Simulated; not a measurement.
A series of calculations on F₃₂Li₃₁Fe

**1. Relaxation**

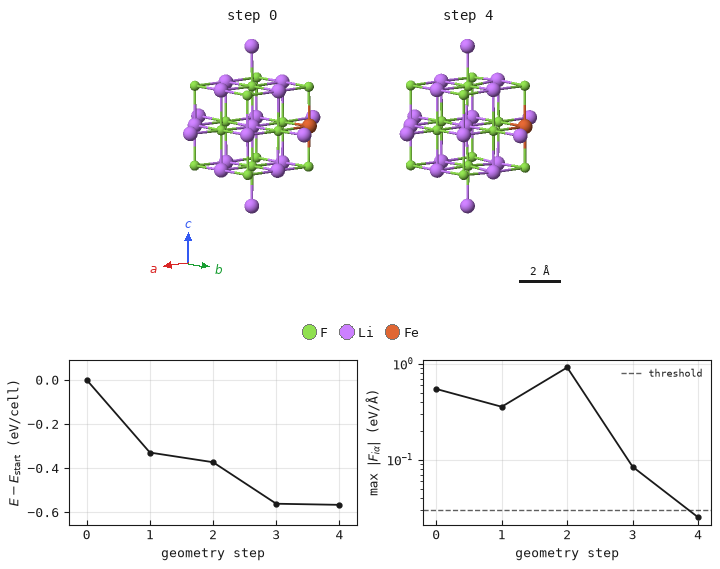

First and last geometry of a relaxation of a defect cell of composition F₃₂Li₃₁Fe (cell charge +1), with the history of the run. A ball-and-stick model of the atoms within 4.2 Å of the atom that moves most (axes of the cell of the calculation), seen from a free direction.

Method: DFT, PBEsol, PAW, plane waves. Set-up: plane-wave cutoff 420 eV; k-point mesh 1 × 1 × 1; mesh shifted by (0.25, 0.25, 0.25); collinear spin; atoms relaxed in a fixed cell; force threshold 0.03 eV/Å; at most 80 steps.

Read the history and describe the run.

It converged. The atom that moves furthest is a Li atom (0.13 Å along [3 −2 1]). Largest moves by element: Li 0.13 Å, F 0.07 Å, Fe 0.04 Å. The cell stays as it was. Among the contacts that change: F–Li 2.020 → 1.920 Å, F–Li 1.989 → 2.088 Å, F–Li 2.038 → 1.945 Å, F–Fe 1.969 → 2.052 Å. Among the angles between lasting bonds that change: F–Li–F 179.4° → 173.1°, F–Li–F 89.0° → 94.5°, Li–F–Li 90.3° → 95.6°. Over 4 geometry steps the energy falls by 0.566 eV per cell of the calculation. Largest force component: 0.55 eV/Å at the start, 0.025 eV/Å at the end. The run took 19 s on 1 × NVIDIA H100 80GB HBM3 with 2 threads of AMD EPYC 7R13 Processor, peak memory 1.4 GiB.

```json
{"step": "0", "E − E(0), meV/atom": "0.00", "largest force component, eV/Å": "0.5454"}
{"step": "1", "E − E(0), meV/atom": "-5.14", "largest force component, eV/Å": "0.3559"}
{"step": "2", "E − E(0), meV/atom": "-5.83", "largest force component, eV/Å": "0.9138"}
{"step": "3", "E − E(0), meV/atom": "-8.77", "largest force component, eV/Å": "0.0843"}
{"step": "4", "E − E(0), meV/atom": "-8.85", "largest force component, eV/Å": "0.0251"}
```

Limits of the set-up: the periodic images lie only 8.0 Å apart, so the values are limited by the cell's size; the cell is charged, on a uniform background, and energies carry no finite-size correction.

**2. Relaxation**

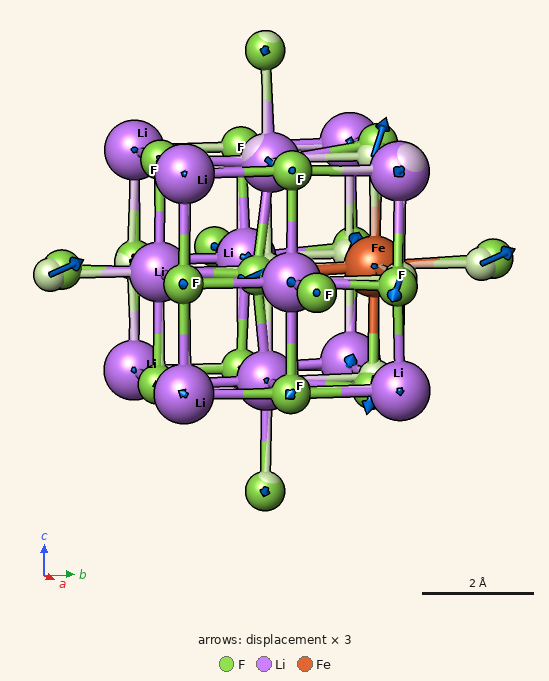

A relaxation of a defect cell of composition F32Li31Fe (cell charge −1). The starting structure is drawn faded, the final one solid; blue arrows show the displacements, 3 times their true length.

A ball-and-stick model of the atoms within 4.2 Å of the atom that moves most (axes of the cell of the calculation (origin shifted)), seen slightly off an axis.

The calculation used an electronic-structure code, DFT, PBEsol, PAW, plane waves. Settings: plane-wave cutoff 420 eV; k-point mesh 1 × 1 × 1; mesh shifted by (0.25, 0.25, 0.25); collinear spin; atoms relaxed in a fixed cell; force threshold 0.03 eV/Å; at most 80 steps.

> Which element moves most?

Fluorine: up to 0.29 Å, against 0.11 Å for lithium.

> What happened in the run?

After 6 geometry steps the energy has fallen by 2.217 eV per cell of the calculation. Largest force component: 2.6 eV/Å at the start, 0.027 eV/Å at the end. An F atom moves most: 0.29 Å roughly along [1 −3 −1]. By element the largest moves are F 0.29 Å, Li 0.11 Å, Fe 0.04 Å. The lattice vectors keep their values. Near-neighbour distances that change, for instance: F–Fe 1.969 → 2.230 Å, F–Li 2.027 → 1.786 Å, F–Fe 2.005 → 2.224 Å, F–Fe 2.025 → 2.228 Å. Bond angles that change, for instance: F–Li–F 88.4° → 106.3°, F–Li–F 90.0° → 106.2°, Li–F–Li 178.2° → 164.4°.

Limits of the set-up: the periodic images lie only 8.0 Å apart, so the values are limited by the cell's size; the cell is charged, on a uniform background, and energies carry no finite-size correction.

**3. Defect**

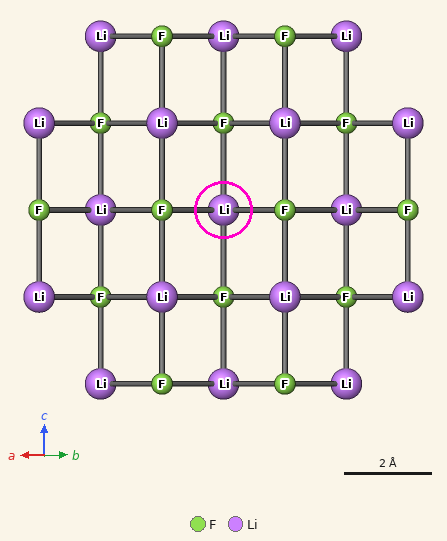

Perfect LiF. A ball-and-stick model of the atoms within 5.4 Å of one point, in a slice 5.0 Å thick across the line of sight, seen along [110].

These are results of DFT, PBEsol, PAW, plane waves, not measurements. Settings: plane-wave cutoff 420 eV; k-point mesh 1 × 1 × 1; mesh shifted by (0.25, 0.25, 0.25); collinear spin. Fermi-Dirac smearing of 0.01 eV. A uniform background neutralises the charged cell. The axes drawn are those of the host's conventional cell.

A lithium atom is replaced by iron at the ringed place, in charge state +1. The supercell has 64 sites, and the atoms are relaxed at the host's cell.

### Predict the relaxed surroundings of the defect.

In the host the Li atom has 6 F at 2.00 Å; the Fe atom ends with 6 F at 1.99 to 2.06 Å. Of the host's atoms, a lithium atom moves furthest from its site, by 0.11 Å. The cell's net moment is 4.00 μB.

The relaxed defect, seen from the same direction:

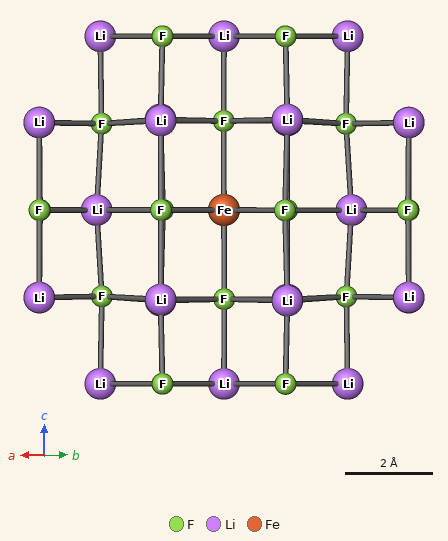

Limits of the set-up: the periodic images lie only 8.0 Å apart, so the values are limited by the cell's size; the cell is charged, on a uniform background, and energies carry no finite-size correction.

**4. Defect**

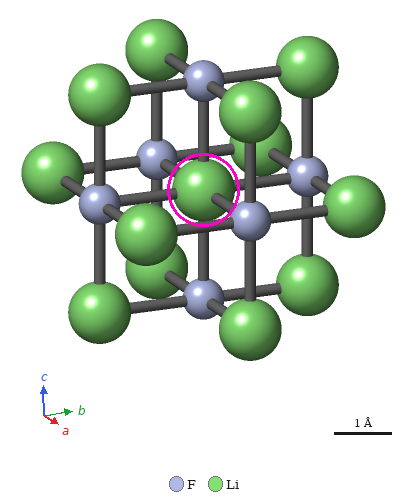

Perfect LiF. Style: ball-and-stick. Shown: the atoms within 3.3 Å of one point, slightly off an axis.

Method: DFT, PBEsol, PAW, plane waves. Settings: plane-wave cutoff 420 eV; k-point mesh 1 × 1 × 1; mesh shifted by (0.25, 0.25, 0.25); collinear spin. Fermi-Dirac smearing of 0.01 eV. The axes drawn are those of the host's conventional cell.

A lithium atom is replaced by iron at the ringed place, in charge state 0. The supercell has 64 sites, and the atoms are relaxed at the host's cell.

How do the neighbours respond?

In the host the Li atom has 6 F at 2.00 Å; the Fe atom ends with 6 F at 2.14 Å. Of the host's atoms, a fluorine atom moves furthest from its site, by 0.14 Å. The cell's net moment is 3.00 μB.

The relaxed defect, seen from the same direction:

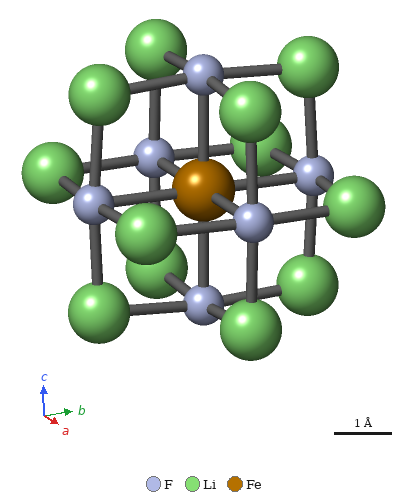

Limits of the set-up: the periodic images lie only 8.0 Å apart, so the values are limited by the cell's size.
